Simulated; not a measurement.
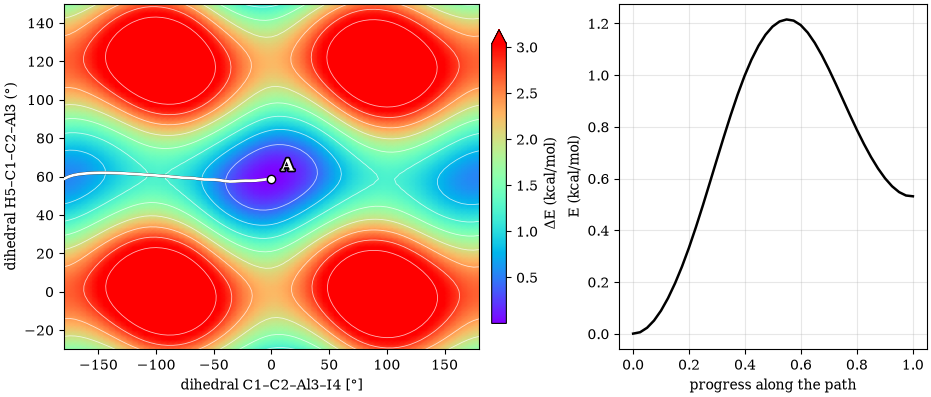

C2H6AlI, SMILES C[CH2][AlH][I]. 
- Coordinates scanned: (1) dihedral C1–C2–Al3–I4; (2) dihedral H5–C1–C2–Al3.
- Nothing is relaxed (all other coordinates rigid).
- Grid: 10 × 11 points.
- Energies are in kcal/mol, from the lowest grid point.
- Method: RKS PBE0-D4/def2-TZVP.

In the figure: a smooth colour map with a few white contour lines, a line along the lowest path, one colour for all values above the top of the scale, the energy along the path at the right, the start A. Between grid points the surface is interpolated.

Describe the path and its barrier.

Answer. The easiest path leads from the well at dihedral C1–C2–Al3–I4 = 0°, dihedral H5–C1–C2–Al3 = 60° to the well at dihedral C1–C2–Al3–I4 = −180°, dihedral H5–C1–C2–Al3 = 60°, about 0.53 kcal/mol higher (on a rigid scan; wells that are mirror images or exchange like atoms can differ by this much). Its highest point lies about 1.2 kcal/mol above the bottom of the first well on the interpolated surface, at about dihedral C1–C2–Al3–I4 = −100°, dihedral H5–C1–C2–Al3 = 60°. Seen from the upper well the barrier is about 0.68 kcal/mol. The start is the relaxed structure and all else is held, so a fully relaxed path at this level can only be lower.

The run behind this (10 atoms in its input) took 24 min of wall time on one thread of Arm Neoverse V2. The command was `dft run input.yaml --threads 1 --pin off --max-ram 2560MiB --backend cpu --events-out ev --progress --plain --runs-dir out`. The host was shared with other jobs. The program was a development build.
